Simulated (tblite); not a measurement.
## C4H5F2NO2: relaxed scan

- system: C4H5F2NO2, SMILES C=C(OC(F)F)C(N)=O
- method: GFN2-xTB relaxed scan under a harmonic restraint, gas phase (tblite 0.8.0)

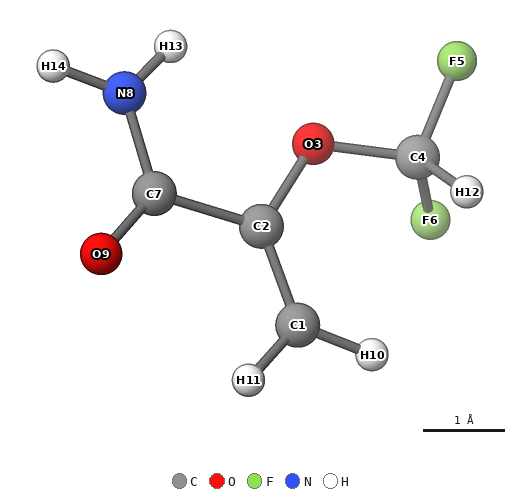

Figure 1. The structure (ball-and-stick view, seen at a tilt; atoms are numbered from 1 in the order of the input).

## Results in brief

| quantity | value |
| --- | --- |
| outcome | converged |
| hardware | 1 CPU thread, shared host |
| wall time | 1.5 s |
| peak memory | 0.19 GiB |

## Input
```
{"job": {"xc": "GFN2-xTB", "basis": "xTB", "coordinate": [["t", [1, 6, 7, 12], 0.25], ["t", [1, 6, 7, 13], 0.25], ["t", [8, 6, 7, 12], 0.25], ["t", [8, 6, 7, 13], 0.25]], "kind": "drive"}, "charge": 0, "multiplicity": 1}
C     -0.383461    -1.030138    -1.173375
C     -0.343988    -0.166168    -0.168958
O      0.802066     0.324153     0.445942
C      1.976416    -0.292350     0.186956
F      2.856764     0.113112     1.112452
F      2.491637     0.075039    -1.010740
C     -1.613201     0.397360     0.414926
N     -1.420748     1.329257     1.366413
O     -2.702367     0.023441     0.043107
H      0.481870    -1.443839    -1.658585
H     -1.351272    -1.320461    -1.541141
H      1.924261    -1.397606     0.202558
H     -0.495915     1.623176     1.626332
H     -2.222740     1.764551     1.790146
```

The first line tells a small driver script what to run in tblite; the rest is the geometry in Å.

Command:
```bash
OMP_NUM_THREADS=1 python <driver script> task.json out
```

## Log
```
point  coordinate     E/eV
  0     14.300     -860.32303
  1     28.600     -860.19134
  2     43.300     -860.00223
  3     58.400     -859.79343
  4     74.000     -859.62038
  5     90.100     -859.54661
  6    106.200     -859.61462
  7    121.800     -859.78159
  8    137.000     -859.99206
  9    151.700     -860.18320
 10    166.000     -860.31963
 11    180.100     -860.36695
```

Hardware used: one thread of Intel Xeon 6975P-C. The machine was shared with other jobs.
